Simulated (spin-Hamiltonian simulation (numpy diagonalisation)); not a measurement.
# EPR of Mo⁵⁺ as the crystal turns

Each point is a computed resonance of Mo⁵⁺ at 94 GHz for one direction of the field in the zx plane. Spin S = 1/2; g⊥ = 1.9369 and g∥ = 1.9353. Nuclei are left out.

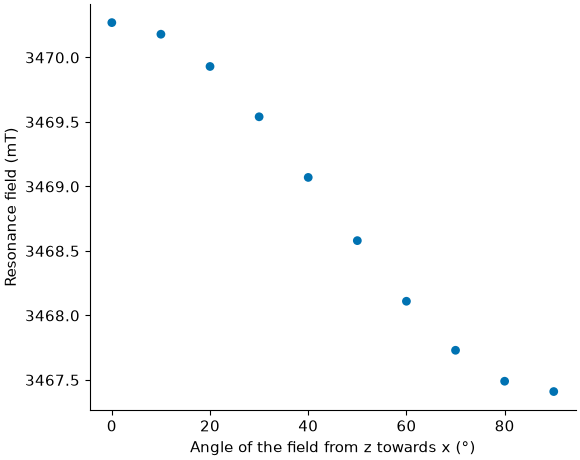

A spin 1/2 has one line at each angle. It sits at 3470.3 mT with the field along z and at 3467.4 mT along x, which gives g = 1.935 and 1.937 by hν = g μ_B B. In between g follows g² = gz² cos²θ + gx² sin²θ.
